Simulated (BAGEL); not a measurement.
# One shape, several levels: BHF2 (SMILES FBF)

Aim: a comparison of 6 runs (HF/STO-3G, HF/3-21G, HF/def2-SVP, HF/6-31+G*, B3LYP/6-31G*) of BHF2. 

The calculation is run with BAGEL 1.2.2.

4 further runs of the same task are left out: 1 that didn't finish, 3 set aside as unsound or not needed.

## Step 1: The molecule

The species is BHF2 (4 atoms), meant as a singlet with charge 0. SMILES: `FBF`. Geometry: relaxed at PBE0-D4/def2-TZVP.

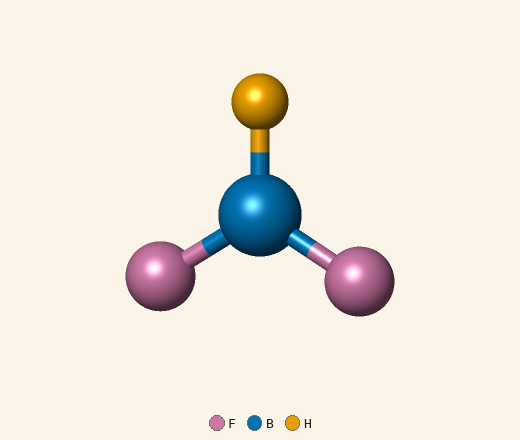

The structure, seen from a chosen angle (fluorine pink, boron blue, hydrogen amber).

## Step 2: A single-point energy at HF/STO-3G (run 1)

job.json

```json
{ "bagel" : [

{
  "title" : "molecule",
  "basis" : "sto-3g",
  "df_basis" : "qzvpp-jkfit",
  "angstrom" : "false",
  "geometry" : [
    { "atom" : "F", "xyz" : [     2.18131087,     0.86341587,    -0.68389188 ] },
    { "atom" : "B", "xyz" : [    -0.00359048,    -0.05858151,     0.04762110 ] },
    { "atom" : "F", "xyz" : [    -2.07000600,     0.99909820,    -0.82940080 ] },
    { "atom" : "H", "xyz" : [    -0.10771439,    -1.80393256,     1.46567158 ] }
  ]
},

{ "title" : "hf", "df" : "false" },

{ "title" : "print", "file" : "orbitals.molden", "orbitals" : "true" }

]}
```

Started as:

```
BAGEL_NUM_THREADS=1 BAGEL job.json > job.out
```

Output:

```text
* using 1 threads per process

  ===============================================================
  ===============================================================

  *** Geometry ***

  { "atom" : "F", "xyz" : [      2.181311,      0.863416,     -0.683892 ] },
  { "atom" : "B", "xyz" : [     -0.003590,     -0.058582,      0.047621 ] },
  { "atom" : "F", "xyz" : [     -2.070006,      0.999098,     -0.829401 ] },
  { "atom" : "H", "xyz" : [     -0.107714,     -1.803933,      1.465672 ] },

  Number of auxiliary basis functions:      247

  Since a DF basis is specified, we compute 2- and 3-index integrals:
    o Being stored without compression. Storage requirement is 0.001 GB

  Number of basis functions:       16
  Number of electrons      :       24

    * METHOD: MOLECULE                             0.04

  *** RHF ***

  === Nuclear Repulsion ===
    61.8885546930

      * DIIS with orbital gradients will be used.

  === RHF iteration (sto-3g) ===
      0       -221.01799359          0.04166040           0.01
      1       -221.12882509          0.00755847           0.01
      2       -221.13420768          0.00211088           0.01
      3       -221.13457808          0.00032645           0.01
      4       -221.13459296          0.00009245           0.01
      5       -221.13459425          0.00001618           0.01
      6       -221.13459428          0.00000429           0.01
      7       -221.13459429          0.00000112           0.01
      8       -221.13459429          0.00000032           0.01
      9       -221.13459429          0.00000010           0.01
     10       -221.13459429          0.00000002           0.01
     11       -221.13459429          0.00000001           0.01
    * SCF iteration converged.

    * Permanent dipole moment:
           (    0.006363,     0.103540,    -0.084149) a.u.

    * METHOD: HF                                   0.11

    * METHOD: PRINT                                0.00

  ===============================================================
```

Wall time 0.26 s (1 thread of Arm Neoverse V1, shared host).

## Step 3: A single-point energy at HF/3-21G (run 2)

job.json

```json
{ "bagel": [

{
  "title": "molecule",
  "basis": "3-21g",
  "df_basis": "qzvpp-jkfit",
  "geometry": [
    { "atom": "F", "xyz": [  2.18131087,  0.86341587, -0.68389188 ] },
    { "atom": "B", "xyz": [ -0.00359048, -0.05858151,  0.04762110 ] },
    { "atom": "F", "xyz": [ -2.07000600,  0.99909820, -0.82940080 ] },
    { "atom": "H", "xyz": [ -0.10771439, -1.80393256,  1.46567158 ] }
  ]
},
{
  "title": "hf",
  "df": false
},
{
  "title": "print",
  "file": "orbitals.molden",
  "orbitals": true
}

]}
```

Started as:

```
BAGEL_NUM_THREADS=1 BAGEL job.json > job.out
```

Output:

```text
* using 1 threads per process

  ===============================================================
  ===============================================================

  *** Geometry ***

  { "atom" : "F", "xyz" : [      2.181311,      0.863416,     -0.683892 ] },
  { "atom" : "B", "xyz" : [     -0.003590,     -0.058582,      0.047621 ] },
  { "atom" : "F", "xyz" : [     -2.070006,      0.999098,     -0.829401 ] },
  { "atom" : "H", "xyz" : [     -0.107714,     -1.803933,      1.465672 ] },

  Number of auxiliary basis functions:      247

  Since a DF basis is specified, we compute 2- and 3-index integrals:
    o Being stored without compression. Storage requirement is 0.002 GB

  Number of basis functions:       29
  Number of electrons      :       24

    * METHOD: MOLECULE                             0.04

  *** RHF ***

  === Nuclear Repulsion ===
    61.8885546930

      * DIIS with orbital gradients will be used.

  === RHF iteration (3-21g) ===
      0       -222.30845057          0.06421052           0.01
      1       -222.98921114          0.03023690           0.01
      2       -223.05183682          0.00817655           0.01
      3       -223.05948554          0.00126645           0.01
      4       -223.05973700          0.00045517           0.01
      5       -223.05975640          0.00015564           0.01
      6       -223.05975944          0.00003486           0.01
      7       -223.05975964          0.00000387           0.01
      8       -223.05975965          0.00000096           0.01
      9       -223.05975965          0.00000025           0.01
     10       -223.05975965          0.00000005           0.01
     11       -223.05975965          0.00000002           0.01
     12       -223.05975965          0.00000000           0.01
    * SCF iteration converged.

    * Permanent dipole moment:
           (    0.022123,     0.366786,    -0.298042) a.u.

    * METHOD: HF                                   0.13

    * METHOD: PRINT                                0.00

  ===============================================================
```

Run time: 0.28 s. Hardware: 1 thread of Arm Neoverse V1, shared host.

Run 3 isn't shown in full; the table further down has it.

## Step 4: A single-point energy at HF/6-31+G(d) (spherical functions) (run 4)

input.json

```json
{ "bagel" : [

{
  "title" : "molecule",
  "basis" : "6-31+gs.json",
  "df_basis" : "qzvpp-jkfit",
  "angstrom" : true,
  "geometry" : [
    { "atom" : "F", "xyz" : [    1.154300,    0.456900,   -0.361900 ] },
    { "atom" : "B", "xyz" : [   -0.001900,   -0.031000,    0.025200 ] },
    { "atom" : "F", "xyz" : [   -1.095400,    0.528700,   -0.438900 ] },
    { "atom" : "H", "xyz" : [   -0.057000,   -0.954600,    0.775600 ] }
  ]
},
{ "title" : "hf", "df" : false },
{ "title" : "print", "file" : "orbitals.molden", "orbitals" : true }

]}
```

The basis set 6-31+G* is read from a file made from the Basis Set Exchange's data (not shown).

Started as:

```
BAGEL_NUM_THREADS=1 BAGEL input.json > input.out
```

Output:

```text
* using 1 threads per process

  ===============================================================
  ===============================================================

  *** Geometry ***

  { "atom" : "F", "xyz" : [      2.181311,      0.863416,     -0.683892 ] },
  { "atom" : "B", "xyz" : [     -0.003590,     -0.058582,      0.047621 ] },
  { "atom" : "F", "xyz" : [     -2.070006,      0.999098,     -0.829401 ] },
  { "atom" : "H", "xyz" : [     -0.107714,     -1.803933,      1.465672 ] },

  Number of auxiliary basis functions:      247

  Since a DF basis is specified, we compute 2- and 3-index integrals:
    o Being stored without compression. Storage requirement is 0.006 GB

  Number of basis functions:       56
  Number of electrons      :       24

    * METHOD: MOLECULE                             0.05

  *** RHF ***

  === Nuclear Repulsion ===
    61.8885547595

      * DIIS with orbital gradients will be used.

  === RHF iteration (6-31+gs.json) ===
      0       -217.52895780          0.05294601           0.10
      1       -223.69371984          0.05320055           0.10
      2       -224.18739093          0.01904508           0.10
[... 11 lines of this table left out ...]
     14       -224.26849843          0.00000000           0.09
    * SCF iteration converged.

    * Permanent dipole moment:
           (    0.021858,     0.361761,    -0.293957) a.u.

    * METHOD: HF                                   1.54

    * METHOD: PRINT                                0.01

  ===============================================================
```

It took 1.7 s on 1 thread of Arm Neoverse V1, shared host.

Run 5 isn't shown in full; the table further down has it.

## Step 5: Energy and gradient at B3LYP/6-31G(d) (density fitting with qzvpp-jkfit, Cartesian functions) (run 6)

calc.json

```json
{ "bagel" : [

{
  "title" : "molecule",
  "basis" : "6-31gs.json",
  "df_basis" : "qzvpp-jkfit",
  "cartesian" : true,
  "geometry" : [
    { "atom" : "F", "xyz" : [  2.18131087,  0.86341587, -0.68389188 ] },
    { "atom" : "B", "xyz" : [ -0.00359048, -0.05858151,  0.04762110 ] },
    { "atom" : "F", "xyz" : [ -2.07000600,  0.99909820, -0.82940080 ] },
    { "atom" : "H", "xyz" : [ -0.10771439, -1.80393256,  1.46567158 ] }
  ]
},
{
  "title" : "force",
  "method" : [
    {
      "title" : "ks",
      "xc_func" : "b3lyp"
    }
  ]
}

]}
```

The basis set 6-31G* is read from a file made from the Basis Set Exchange's data (not shown).

Started as:

```
BAGEL_NUM_THREADS=1 BAGEL calc.json > calc.out
```

Output:

```text
* using 1 threads per process

  ===============================================================
  ===============================================================

  Cartesian basis functions are used
  *** Geometry ***

  { "atom" : "F", "xyz" : [      2.181311,      0.863416,     -0.683892 ] },
  { "atom" : "B", "xyz" : [     -0.003590,     -0.058582,      0.047621 ] },
  { "atom" : "F", "xyz" : [     -2.070006,      0.999098,     -0.829401 ] },
  { "atom" : "H", "xyz" : [     -0.107714,     -1.803933,      1.465672 ] },

[... 14 lines left out ...]
    * Removing 5554 points whose weight is below 1.00e-10
[... 13 lines left out ...]
    * SCF iteration converged.
[... 1 line left out ...]
    * Permanent dipole moment:
           (    0.012431,     0.204588,    -0.166243) a.u.

  * Nuclear energy gradient

    o Atom   0
        x         -0.0060031084
        y         -0.0017589384
        z          0.0013581914
    o Atom   1
        x          0.0001818584
        y          0.0044412886
        z         -0.0036055188
    o Atom   2
        x          0.0058456364
        y         -0.0021633140
        z          0.0017961009
    o Atom   3
        x         -0.0000271268
        y         -0.0005383404
        z          0.0004358228
  * Gradient computed with                              0.83

    * METHOD: FORCE                                2.02

  ===============================================================
```

Wall time 2.2 s (1 thread of Arm Neoverse V1, shared host); peak memory 0.32 GiB.

## Step 6: The series

| run | level | integral approximation | Cartesian functions | energy (Eh) | dipole moment (D) | HOMO energy (eV) | LUMO energy (eV) | wall time |
| --- | --- | --- | --- | --- | --- | --- | --- | --- |
| 1 | HF/STO-3G | none | no | -221.134594 | 0.34 | -11.59 | 8.42 | 0.26 s |
| 2 | HF/3-21G | none | no | -223.059760 | 1.20 | -15.02 | 4.04 | 0.28 s |
| 3 | HF/def2-SVP | none | no | -224.083680 | 1.12 | -15.20 | 3.66 | 0.87 s |
| 4 | HF/6-31+G* (spherical functions) | none | no | -224.268498 | 1.19 | -15.30 | 1.67 | 1.7 s |
| 5 | B3LYP/6-31G* (density fitting with qzvpp-jkfit, spherical functions) | qzvpp-jkfit | no | -225.242195 | 0.67 | -10.24 | 0.09 | 1.2 s |
| 6 | B3LYP/6-31G* (density fitting with qzvpp-jkfit, Cartesian functions) | qzvpp-jkfit | yes | -225.245237 | 0.67 | – | – | 2.2 s |

## Step 7: What came out

```
                       quantity          value
            run 6: total energy  -225.24524 Eh
           run 6: dipole moment         0.67 D
run 6: largest force on an atom     0.334 eV/Å
```

The dipole moment (its size) runs from 0.34 D (HF/STO-3G) to 1.20 D (HF/3-21G). Over runs 1, 2, 3, 4, 5 the HOMO–LUMO gap runs from 10.32 eV (B3LYP/6-31G*) to 20.00 eV (HF/STO-3G). The two ends differ in method and basis. In run 1 the basis is minimal, so the values are rough. All runs together took 6.6 s, the longest 2.2 s.
